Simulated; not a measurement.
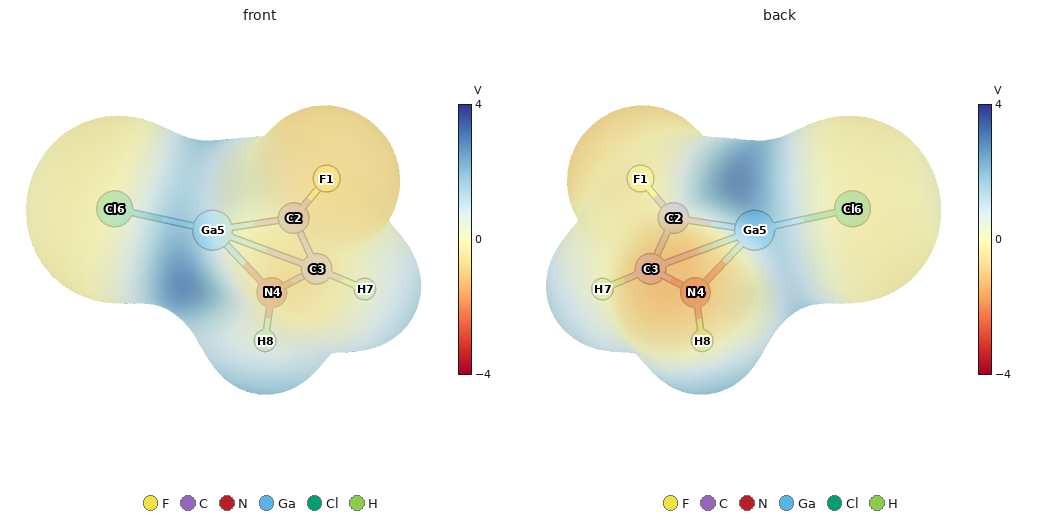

*C2H2ClFGaN. The molecular electrostatic potential painted on the density surface at 0.002 e/bohr³, seen from the front and from behind; the colour scale runs from red (negative) to blue (positive).*

Geometry: PBE0-D4/def2-TZVP.

Computed with RKS PBE0-D4/def2-TZVPP.

Input file:

```
crystal:
  periodic: [false, false, false]
  atoms:
    - {symbol: F, position_ang: [2.293070, 0.927144, 0.221653]}
    - {symbol: C, position_ang: [1.042643, 0.487793, 0.126058]}
    - {symbol: C, position_ang: [0.623561, -0.792681, 0.150351]}
    - {symbol: N, position_ang: [-0.730787, -0.927612, -0.248098]}
    - {symbol: Ga, position_ang: [-0.776888, 0.989767, -0.339648]}
    - {symbol: Cl, position_ang: [-2.295981, 2.409558, -0.723336]}
    - {symbol: H, position_ang: [1.231956, -1.666642, 0.375874]}
    - {symbol: H, position_ang: [-1.295375, -1.484528, 0.381446]}
basis:
  gaussian: {orbitals: def2-TZVPP}
hamiltonian: {xc: pbe0, dispersion: d4}
output: {orbitals: {seedname: orbitals}}
```

Command:

```sh
dft run in.yaml --threads 4 --pin off --events-out ev --progress --plain --max-ram 10444MiB
```

Describe the electrostatic potential map.

The most negative region (about −1.3 V, or −30 kcal/mol for a unit charge) lies over N4, the most positive (about +2.9 V, or +67 kcal/mol for a unit charge) over Ga5. N4 is a likely acceptor of a hydrogen bond.

Run time: the PBE0-D4/def2-TZVPP single point behind this (8 atoms in its input) took 4.1 s of wall time on 4 threads of Arm Neoverse V1. The host was shared, and the program was a development build.
